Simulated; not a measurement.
**CH₇NOSi: molecular dynamics (part 1 of 3)**

System: CH₇NOSi.
Method: RHF/def2-SVP.

One setting was made poor on purpose. It belongs to a series of runs on one base structure; here: dynamics from the last frame of an earlier run.

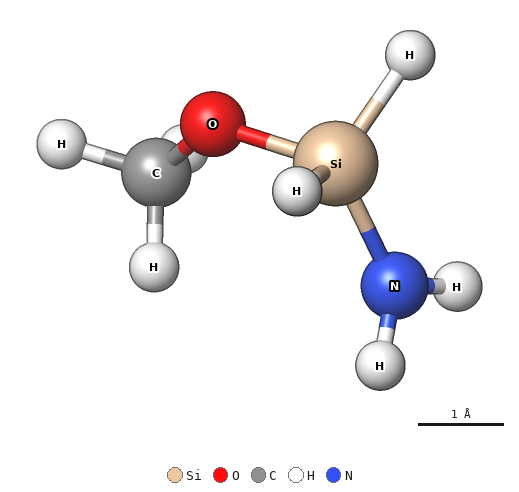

Figure 1. The input geometry (ball-and-stick view, seen at an oblique angle). Bond lengths as drawn: C–H 1.12 to 1.18 Å, C–O 1.35 Å, H–N 1.01 to 1.03 Å, H–Si 1.47 to 1.59 Å, N–Si 1.71 Å and O–Si 1.68 Å.

Input file:
```yaml
crystal:
  periodic: [false, false, false]
  atoms:
    - { symbol: Si, position_ang: [0.113032, -0.233735, 0.042377] }
    - { symbol: O, position_ang: [-0.148642, 0.04785, 1.675157] }
    - { symbol: C, position_ang: [-1.112751, -0.468025, 2.47428] }
    - { symbol: H, position_ang: [-1.219048, -1.575838, 2.295603] }
    - { symbol: H, position_ang: [-0.908365, -0.343227, 3.628191] }
    - { symbol: H, position_ang: [-2.107032, 0.04397, 2.448654] }
    - { symbol: H, position_ang: [1.433135, -0.87335, 0.10356] }
    - { symbol: H, position_ang: [-0.092473, 1.236971, -0.535265] }
    - { symbol: "N", position_ang: [-0.877032, -1.397703, -0.718255] }
    - { symbol: H, position_ang: [-0.759793, -2.39602, -0.772212] }
    - { symbol: H, position_ang: [-1.715066, -1.137887, -1.261585] }
basis:
  gaussian: { orbitals: def2-SVP }
hamiltonian:
  xc: hf
md:
  timestep: 4.0
  n_steps: 40
  ensemble: nvt_nose_hoover
  temperature: 400.0
  initial_velocities: maxwell_boltzmann
  seed: 378784
```

Run on 1 thread of Arm Neoverse V1, 24 GiB of memory available, shared host.

Launched with:
```bash
dft run input.yaml --threads 1 --pin off --max-ram 2048MiB --backend cpu --events-out ev --progress --plain --runs-dir out
```

Log:
```
Engine: dft, aarch64-unknown-linux-gnu
Functional definition: HF
  exchange = exact_x
  correlation = 0
1019 factors; integrals over basis functions are off by at most 4.9e-4 eV
mean field evaluation 1: about -12514.0061 eV, gradient 3.8e1 eV
mean field evaluation 2: about -12514.0648 eV, gradient 3.8e1 eV
mean field evaluation 4: about -12517.2006 eV, gradient 3.2e0 eV
mean field evaluation 8: about -12517.2348 eV, gradient 2.0e-1 eV
mean field -12517.23492538 eV, -459.9998990212 hartree, gradient 1.6e-5 eV, S^2 0.000000; 0 other end points of the search recorded, 0 dependent functions left out
the calculation of the forces begins
reference -12517.23492538 eV, -459.9998990212 hartree; 21, 21 occupied and 74, 74 virtual orbitals, 1019 factors
md step     0: t =     0.00 fs  T =   400.0 K  F+E_penalty+E_count = -12517.23492538 eV  E_kin = 0.465336 eV  conserved = -12516.76958938 eV  (34 SCF iters)
these checks for a lower state are left out or cut short: starts, cluster_reference, orbital_swaps, neighbouring_geometries, increment
1019 factors; integrals over basis functions are off by at most 5.3e-4 eV
mean field evaluation 16: about -12516.1650 eV, gradient 2.8e-3 eV
mean field -12516.16497926 eV, -459.9605792265 hartree, gradient 2.6e-5 eV, S^2 0.000000; 0 other end points of the search recorded, 0 dependent functions left out
[... from here on the field's lines of each further geometry are left out, up to the last ...]
md step     1: t =     4.00 fs  T =  1934.7 K  F+E_penalty+E_count = -12516.16497926 eV  E_kin = 2.250668 eV  conserved = -12513.91084848 eV  (31 SCF iters)
md step     2: t =     8.00 fs  T =  4127.4 K  F+E_penalty+E_count = -12503.78937369 eV  E_kin = 4.801546 eV  conserved = -12498.92623747 eV  (49 SCF iters)
md step     3: t =    12.00 fs  T = 10946.7 K  F+E_penalty+E_count = -12502.51305989 eV  E_kin = 12.734758 eV  conserved = -12489.22256861 eV  (76 SCF iters)
md step     4: t =    16.00 fs  T = 198705.7 K  F+E_penalty+E_count = -12471.60567240 eV  E_kin = 231.162233 eV  conserved = -12160.76773977 eV  (87 SCF iters)
md step     5: t =    20.00 fs  T = 394996.1 K  F+E_penalty+E_count = -12471.36170668 eV  E_kin = 459.514748 eV  conserved = -11458.10929857 eV  (116 SCF iters)
md step     6: t =    24.00 fs  T = 123361.5 K  F+E_penalty+E_count = -12470.25428104 eV  E_kin = 143.511364 eV  conserved = -11437.53928581 eV  (127 SCF iters)
md step     7: t =    28.00 fs  T = 44102.9 K  F+E_penalty+E_count = -12468.66032292 eV  E_kin = 51.306646 eV  conserved = -11437.65484327 eV  (125 SCF iters)
md step     8: t =    32.00 fs  T = 20088.9 K  F+E_penalty+E_count = -12469.59771142 eV  E_kin = 23.370240 eV  conserved = -11437.72860693 eV  (1038 SCF iters)
md step     9: t =    36.00 fs  T = 10907.5 K  F+E_penalty+E_count = -12470.84713774 eV  E_kin = 12.689093 eV  conserved = -11437.93902332 eV  (248 SCF iters)
md step    10: t =    40.00 fs  T =  6091.1 K  F+E_penalty+E_count = -12470.09941427 eV  E_kin = 7.085973 eV  conserved = -11437.21767288 eV  (243 SCF iters)
md step    11: t =    44.00 fs  T =  4942.7 K  F+E_penalty+E_count = -12471.10344773 eV  E_kin = 5.750003 eV  conserved = -11436.29509760 eV  (308 SCF iters)
md step    12: t =    48.00 fs  T =  3624.7 K  F+E_penalty+E_count = -12471.74236331 eV  E_kin = 4.216811 eV  conserved = -11436.17454136 eV  (193 SCF iters)
md step    13: t =    52.00 fs  T =  4718.6 K  F+E_penalty+E_count = -12474.62372380 eV  E_kin = 5.489302 eV  conserved = -11435.66025172 eV  (240 SCF iters)
md step    14: t =    56.00 fs  T = 116498.3 K  F+E_penalty+E_count = -12472.65260473 eV  E_kin = 135.527091 eV  conserved = -11248.09884537 eV  (171 SCF iters)
md step    15: t =    60.00 fs  T = 223579.9 K  F+E_penalty+E_count = -12470.24610024 eV  E_kin = 260.099459 eV  conserved = -10810.73307150 eV  (261 SCF iters)
md step    16: t =    64.00 fs  T = 62068.0 K  F+E_penalty+E_count = -12472.87906118 eV  E_kin = 72.206192 eV  conserved = -10813.95720557 eV  (134 SCF iters)
md step    17: t =    68.00 fs  T = 23813.5 K  F+E_penalty+E_count = -12471.78384053 eV  E_kin = 27.703213 eV  conserved = -10812.47966061 eV  (105 SCF iters)
md step    18: t =    72.00 fs  T = 12530.1 K  F+E_penalty+E_count = -12474.17709323 eV  E_kin = 14.576819 eV  conserved = -10812.10528923 eV  (77 SCF iters)
md step    19: t =    76.00 fs  T = 125426.7 K  F+E_penalty+E_count = -12469.91604651 eV  E_kin = 145.913900 eV  conserved = -10585.28885139 eV  (85 SCF iters)
md step    20: t =    80.00 fs  T = 237183.4 K  F+E_penalty+E_count = -12468.56741761 eV  E_kin = 275.924884 eV  conserved = -10067.83373213 eV  (106 SCF iters)
md step    21: t =    84.00 fs  T = 58497.4 K  F+E_penalty+E_count = -12468.23354497 eV  E_kin = 68.052368 eV  conserved = -10067.83601759 eV  (77 SCF iters)
md step    22: t =    88.00 fs  T = 20678.5 K  F+E_penalty+E_count = -12468.09205903 eV  E_kin = 24.056078 eV  conserved = -10067.83612595 eV  (112 SCF iters)
md step    23: t =    92.00 fs  T =  8997.4 K  F+E_penalty+E_count = -12468.01681118 eV  E_kin = 10.467035 eV  conserved = -10067.83625324 eV  (77 SCF iters)
md step    24: t =    96.00 fs  T =  4468.2 K  F+E_penalty+E_count = -12467.97289972 eV  E_kin = 5.198069 eV  conserved = -10067.83682614 eV  (75 SCF iters)
md step    25: t =   100.00 fs  T =  2430.7 K  F+E_penalty+E_count = -12467.94516907 eV  E_kin = 2.827759 eV  conserved = -10067.83697535 eV  (80 SCF iters)
md step    26: t =   104.00 fs  T =  1413.2 K  F+E_penalty+E_count = -12467.92648815 eV  E_kin = 1.644085 eV  conserved = -10067.83675605 eV  (86 SCF iters)
md step    27: t =   108.00 fs  T =   865.0 K  F+E_penalty+E_count = -12467.91483685 eV  E_kin = 1.006312 eV  conserved = -10067.83686966 eV  (85 SCF iters)
md step    28: t =   112.00 fs  T =   551.9 K  F+E_penalty+E_count = -12467.90791900 eV  E_kin = 0.642080 eV  conserved = -10067.83706560 eV  (81 SCF iters)
md step    29: t =   116.00 fs  T =   364.6 K  F+E_penalty+E_count = -12467.90372347 eV  E_kin = 0.424120 eV  conserved = -10067.83696978 eV  (88 SCF iters)
md step    30: t =   120.00 fs  T =   248.6 K  F+E_penalty+E_count = -12467.90218035 eV  E_kin = 0.289152 eV  conserved = -10067.83692534 eV  (98 SCF iters)
md step    31: t =   124.00 fs  T =   174.8 K  F+E_penalty+E_count = -12467.90296145 eV  E_kin = 0.203317 eV  conserved = -10067.83703482 eV  (96 SCF iters)
md step    32: t =   128.00 fs  T =   126.8 K  F+E_penalty+E_count = -12467.90527154 eV  E_kin = 0.147485 eV  conserved = -10067.83703164 eV  (88 SCF iters)
md step    33: t =   132.00 fs  T =    95.3 K  F+E_penalty+E_count = -12467.90916670 eV  E_kin = 0.110855 eV  conserved = -10067.83697289 eV  (82 SCF iters)
md step    34: t =   136.00 fs  T =    74.6 K  F+E_penalty+E_count = -12467.91468070 eV  E_kin = 0.086807 eV  conserved = -10067.83699400 eV  (81 SCF iters)
md step    35: t =   140.00 fs  T =    61.1 K  F+E_penalty+E_count = -12467.92154786 eV  E_kin = 0.071128 eV  conserved = -10067.83701181 eV  (98 SCF iters)
md step    36: t =   144.00 fs  T =    52.8 K  F+E_penalty+E_count = -12467.92983743 eV  E_kin = 0.061367 eV  conserved = -10067.83697494 eV  (115 SCF iters)
md step    37: t =   148.00 fs  T =    48.1 K  F+E_penalty+E_count = -12467.93970657 eV  E_kin = 0.055916 eV  conserved = -10067.83693664 eV  (99 SCF iters)
md step    38: t =   152.00 fs  T =    46.2 K  F+E_penalty+E_count = -12467.95128994 eV  E_kin = 0.053716 eV  conserved = -10067.83692100 eV  (94 SCF iters)
md step    39: t =   156.00 fs  T =    46.6 K  F+E_penalty+E_count = -12467.96485703 eV  E_kin = 0.054233 eV  conserved = -10067.83689109 eV  (97 SCF iters)
the calculation of the forces begins
reference -12467.98068185 eV, -458.1898389573 hartree; 21, 21 occupied and 74, 74 virtual orbitals, 982 factors
982 factors; integrals over basis functions are off by at most 6.1e-4 eV
mean field evaluation 1184: about -12458.1225 eV, gradient 2.5e1 eV
mean field evaluation 1216: about -12465.3058 eV, gradient 1.4e1 eV
mean field evaluation 1248: about -12451.9224 eV, gradient 1.4e1 eV
mean field evaluation 1280: about -12444.1024 eV, gradient 2.5e1 eV
mean field evaluation 1312: about -12444.3089 eV, gradient 8.2e1 eV
mean field evaluation 1344: about -12453.0560 eV, gradient 2.3e1 eV
mean field evaluation 1376: about -12449.8894 eV, gradient 2.4e1 eV
mean field evaluation 1408: about -12439.5878 eV, gradient 4.8e1 eV
mean field evaluation 1440: about -12445.8289 eV, gradient 5.0e0 eV
mean field evaluation 1472: about -12432.7630 eV, gradient 2.0e1 eV
mean field evaluation 1504: about -12436.8729 eV, gradient 5.3e1 eV
mean field evaluation 1536: about -12433.6550 eV, gradient 1.3e1 eV
mean field -12467.98068185 eV, -458.1898389573 hartree, gradient 3.6e-6 eV, S^2 0.000000; 3 other end points of the search recorded, 0 dependent functions left out
the calculation of the forces begins
reference -12467.98068185 eV, -458.1898389573 hartree; 21, 21 occupied and 74, 74 virtual orbitals, 982 factors
md step    40: t =   160.00 fs  T =    49.1 K  F+E_penalty+E_count = -12467.98068185 eV  E_kin = 0.057121 eV  conserved = -10067.83682160 eV  (688 SCF iters)
```

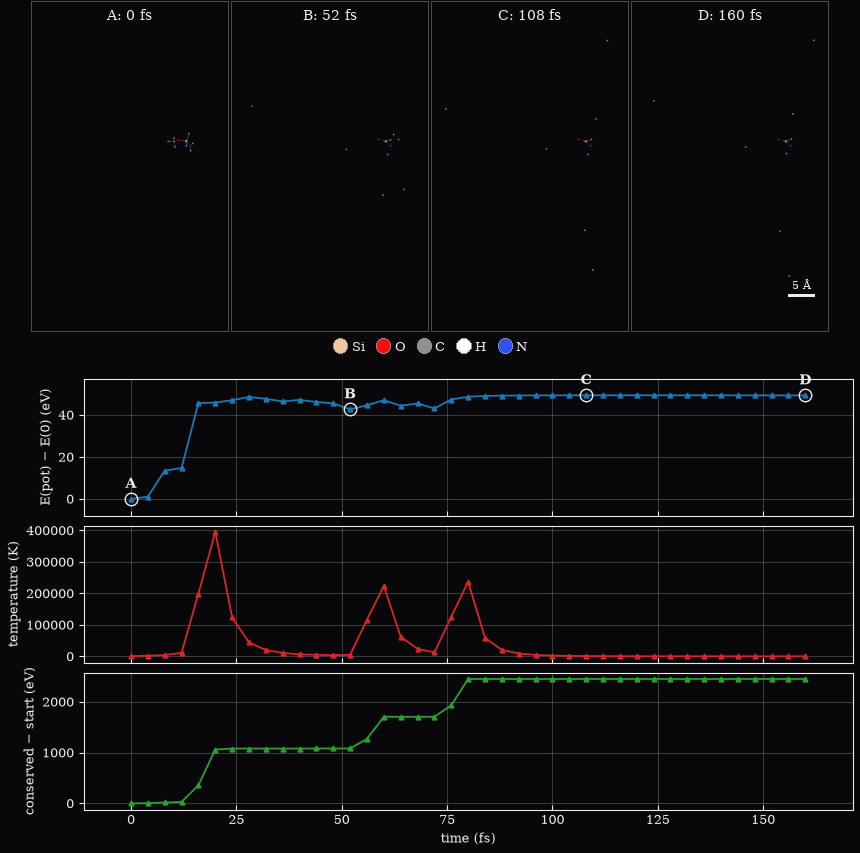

Figure 2. Frames of the molecular dynamics (ball-and-stick, seen at a tilt) above the curves, on which the letters mark them. The trajectory kept here has 41 frames over 160 fs. The temperature starts at 400 K, ranges from 46 to 394996 K and averages 16023 K over the second half. The potential energy ends 49.254 eV above its first value. The conserved quantity stays within 2400 eV. After an unweighted best fit of the last frame on the first, the root-mean-square displacement is 17.22 Å, and H6 has moved furthest (34.55 Å).

```
Total energy: -12467.98068185 eV, -458.1898389573 hartree
Atom 0 at     0.243814    -0.143397     0.219941 Å, force     0.034724    -0.289985     0.096562 eV/Å
Atom 1 at    -0.058915     0.731033     1.405262 Å, force     0.055803    -0.141582     0.045604 eV/Å
Atom 2 at     0.805685    -2.698124     1.141910 Å, force    -0.085864     0.432786    -0.055629 eV/Å
Atom 3 at   -20.304715   -22.293134     2.327901 Å, force     0.017319     0.004967     0.004425 eV/Å
Atom 4 at     1.377908     0.750244     8.938107 Å, force     0.019746     0.000263    -0.006967 eV/Å
Atom 5 at   -29.748640    21.673524    13.845733 Å, force     0.003421    -0.000370    -0.003326 eV/Å
Atom 6 at     1.425372    -0.249371    -0.646921 Å, force     0.021691     0.000022    -0.027591 eV/Å
Atom 7 at    -2.022291    18.673707   -13.109626 Å, force    -0.003421     0.000370     0.003326 eV/Å
Atom 8 at    -0.950165    -0.980569    -0.734662 Å, force    -0.026216    -0.001395    -0.058738 eV/Å
Atom 9 at    18.907410     0.835583     2.965919 Å, force    -0.019886    -0.000110     0.006761 eV/Å
Atom 10 at    -1.914929   -17.019727     7.026377 Å, force    -0.017318    -0.004965    -0.004427 eV/Å
Dipole moment:     0.317018    -0.616527    -0.322066 e Å
```

Trajectory as extended XYZ (Å, eV, eV/Å), 41 frames, from step=0 to step=40:
```
11
Properties=species:S:1:pos:R:3:forces:R:3 step=0 time_fs=0.0 energy=-12517.23493 temperature=400.0
Si    0.1130   -0.2337    0.0424    0.0365   1.2353   0.8018
O    -0.1486    0.0478    1.6752    0.0877   0.4491  -0.7007
C    -1.1128   -0.4680    2.4743   -1.2136  -1.0611   3.3515
H    -1.2190   -1.5758    2.2956   -0.3474   1.1051   0.2739
H    -0.9084   -0.3432    3.6282    0.4178  -0.3025  -2.3615
H    -2.1070    0.0440    2.4487    0.5904  -0.4443  -0.8640
H     1.4331   -0.8734    0.1036    0.4042   0.4046  -0.5016
H    -0.0925    1.2370   -0.5353    0.4158  -1.9628   0.1405
N    -0.8770   -1.3977   -0.7183   -1.8358   0.4259  -1.2565
H    -0.7598   -2.3960   -0.7722    0.3718   0.3795   0.2668
H    -1.7151   -1.1379   -1.2616    1.0726  -0.2289   0.8499
11
Properties=species:S:1:pos:R:3:forces:R:3 step=1 time_fs=4.0 energy=-12516.16498 temperature=1934.7
Si    0.1073   -0.2252    0.0295    1.1083  -3.7467   4.0401
O    -0.1573    0.0325    1.6802    0.4911   0.7804  -1.7848
C    -1.1080   -0.4736    2.5125    2.3329   0.7259  -0.8792
H    -1.2735   -1.4440    2.2608   -0.2590  -3.6797   0.2825
H    -0.8586   -0.2460    3.4892    0.8924  -0.3671   2.4414
H    -2.0070   -0.0584    2.3966   -4.1418   2.3976  -0.8687
H     1.4734   -0.7714    0.2231    0.1436   0.1068  -0.9085
H    -0.0014    0.9780   -0.5240   -0.3509   3.3817  -2.1541
N    -0.8905   -1.3924   -0.7228    5.6994   1.0437   6.0367
H    -0.7892   -2.3306   -0.7246    0.8317  -3.4250   0.4488
H    -1.4828   -1.1754   -1.3281   -6.7478   2.7823  -6.6542
11
Properties=species:S:1:pos:R:3:forces:R:3 step=2 time_fs=8.0 energy=-12503.78937 temperature=4127.4
Si    0.1076   -0.2372    0.0388    2.3554   4.0850  -0.0269
O    -0.1612    0.0247    1.6681   -1.0417  -0.2668   0.4941
C    -1.0734   -0.4699    2.5393   -3.1146  -1.3005   0.5681
H    -1.3673   -1.8753    2.2692    1.0975   4.9737   1.4030
H    -0.6726   -0.2053    3.7239   -1.8943  -1.1828  -3.9488
H    -2.5406    0.2061    2.2118    4.3236  -1.9864   1.3905
H     1.5355   -0.6534    0.2034   -0.2239   0.0036  -0.6367
H     0.0357    1.2369   -0.8422   -0.0574  -2.5560   1.6356
N    -0.8413   -1.3756   -0.6609   -2.9296  -7.6112  -3.0873
H    -0.6914   -2.7891   -0.6086   -0.8252   6.7775  -0.5251
H    -2.2831   -0.7873   -2.4120    2.3102  -0.9360   2.7336
11
Properties=species:S:1:pos:R:3:forces:R:3 step=3 time_fs=12.0 energy=-12502.51306 temperature=10946.7
Si    0.1208   -0.2268    0.0479    1.3772   2.7013  -1.2592
O    -0.1750    0.0145    1.6609   -0.2718  -0.3552  -0.3609
C    -1.0789   -0.4828    2.5730  -10.1292  -1.1344 -18.4574
H    -1.2929   -1.5442    2.4910   -0.0350  -0.1289  -0.5282
H    -0.7773   -0.3450    3.3548    5.6808   3.8638  17.0558
H    -2.4092    0.1649    2.2410    4.2677  -2.1102   1.7868
H     1.5626   -0.5365    0.0871    0.1153  -0.2095  -0.1715
H     0.0637    1.1035   -0.9073   -0.3537  -1.7497   1.6110
N    -0.8248   -1.4423   -0.6336   -4.7297  24.3013  -1.4126
H    -0.7204   -2.2104   -0.5740    2.9908 -24.6689   0.5710
H    -2.7211   -0.5468   -3.0653    1.0876  -0.5097   1.1651
```

Timing: the run behind this (11 atoms in its input) took 98 s (wall time) on one thread of Arm Neoverse V1. The machine was shared, and the program was a development build.
